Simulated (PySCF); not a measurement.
## Run report: H7Se (charge −1), frequency calculation

- system: H7Se, charge −1
- method: RKS-based PBE0, Se def2-TZVPD, H def2-TZVPD; non-relativistic Hamiltonian; density fitting (PySCF 2.14.0)

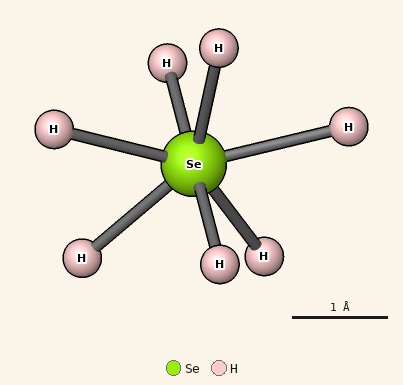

Fig. 1: The structure as given in the input (ball-and-stick view, seen at a tilt). Bond lengths as drawn: H–Se 1.54 to 1.68 Å.

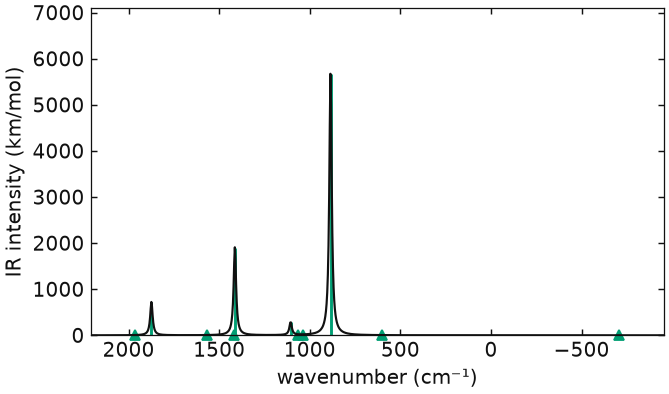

Fig. 2: Harmonic infrared spectrum, unscaled: sticks (degenerate modes added up, dark ones marked on the axis) with a Lorentzian envelope of 16 cm⁻¹ full width, scaled to the tallest stick; imaginary modes are drawn at negative wavenumbers. 18 modes from 707i to 1963 cm⁻¹, 2 imaginary beyond 8i (707i, 707i cm⁻¹): not a minimum. The strongest line is at 886 cm⁻¹ (5674 km/mol).

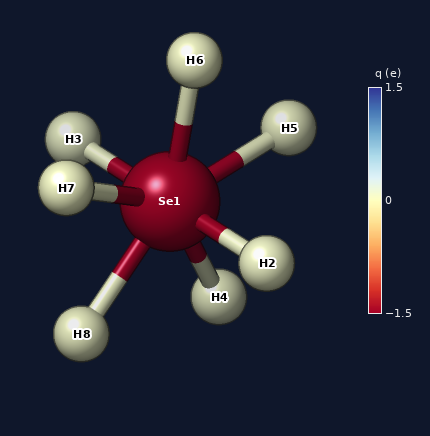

Fig. 3: Mulliken charges, as the colour of each atom (ball-and-stick view, seen at a tilt; atoms are numbered from 1 in the order of the input). By element: Se −1.47 and H +0.06 to +0.08 e.

The input and output of the run follow.

Input:
```python
from pyscf import gto, scf, dft
mol = gto.M(atom='''
Se     0.000000    -0.000000    -0.000000
H     -0.000000     0.000000     1.538443
H      0.000000    -0.000000    -1.538443
H      1.679075     0.000015     0.000000
H      0.518849     1.596900     0.000000
H     -1.358409     0.986924    -0.000000
H     -1.358392    -0.986948    -0.000000
H      0.518877    -1.596891     0.000000''',
    basis={'Se': 'def2-TZVPD', 'H': 'def2-TZVPD'},
    charge=-1, spin=0)
mf = dft.RKS(mol, xc='PBE0')
mf.grids.atom_grid = (75, 302)
aux = {'Se': 'def2-universal-JKFIT', 'H': 'def2-universal-JKFIT'}
mf = mf.density_fit(auxbasis=aux)
mf.conv_tol = 1e-09
mf.diis_space = 10
mf.max_cycle = 60
mf.verbose = 4
mf.kernel()
```

The script is an equivalent of the set-up of the self-consistent field. The run itself was carried out by a driver, which started from the orbitals of the step before it where there was one and computed the further properties.

Launch command:
```bash
OMP_NUM_THREADS=2 python axn.py task.json out
```

The program's output:
```
init E= -2405.09200367867
  HOMO = 0.0067518852329223  LUMO = 0.0928204980154481  gap/eV = 2.34205
cycle= 1 E= -2405.09200367866  delta_E= 5.91e-12  |g|= 5.52e-07  |ddm|= 1.42e-06
  HOMO = 0.00675180907140551  LUMO = 0.0928204208626546  gap/eV = 2.34205
Extra cycle  E= -2405.09200367865  delta_E= 7.73e-12  |g|= 7.23e-07  |ddm|= 9.63e-07
converged SCF energy = -2405.09200367865
```

Summary:

| quantity | value |
| --- | --- |
| outcome | converged |
| total energy | −2405.092004 hartree |
| HOMO | 0.18 eV |
| LUMO | 2.53 eV |
| zero-point energy | 0.044107 hartree |
| wavenumbers, lowest and highest | 707i and 1963 cm⁻¹ |
| hardware | 2 CPU threads, shared host |
| wall time | 2 min (CPU time 3.9 min) |

Notes:

The highest filled orbital lies above zero: either the extra electron isn't bound at this level, or the self-interaction error of the functional lifts the level.
